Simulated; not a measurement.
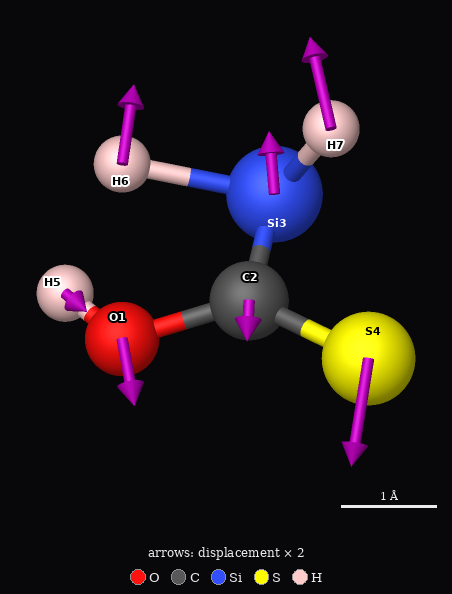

This is a relaxation of CH$_{3}$OSSi (charge −1). The starting structure is drawn; purple arrows show the displacements, magnified 2 times. The two geometries are superimposed by the best rigid fit.

The picture is a ball-and-stick view, seen at a tilt.



These are results of RKS PBE-D4/def2-SVPD, not measurements. (force threshold 0.03 eV/Å; at most 250 steps)

What did the optimiser do to the structure, and how much energy did it gain?

The energy falls by 7.662 eV in 10 geometry steps. The largest force component goes from 20 to 0.0065 eV/Å. The largest move after the best rigid fit is that of S4, 0.58 Å. Largest moves by element: S 0.58 Å, H 0.52 Å, O 0.38 Å, Si 0.34 Å, C 0.22 Å. Some distances before and after: Si3–S4 2.500 → 3.234 Å, C2–Si3 1.415 → 1.922 Å, O1–Si3 2.309 → 2.798 Å, O1–H5 0.833 → 0.983 Å. Bond angles that change, for instance: C2–O1–H5 124.3° → 104.1°, O1–C2–S4 135.0° → 116.7°, Si3–C2–S4 114.5° → 127.6°.

Cost: the run behind this (7 atoms in its input) needed 25 s of wall time on 2 threads of Arm Neoverse V2. Launch command: `dft run in.yaml --threads 2 --pin off --events-out ev --progress --plain --max-ram 4352MiB`. The host was shared, so the time is rough. The program was a development build.
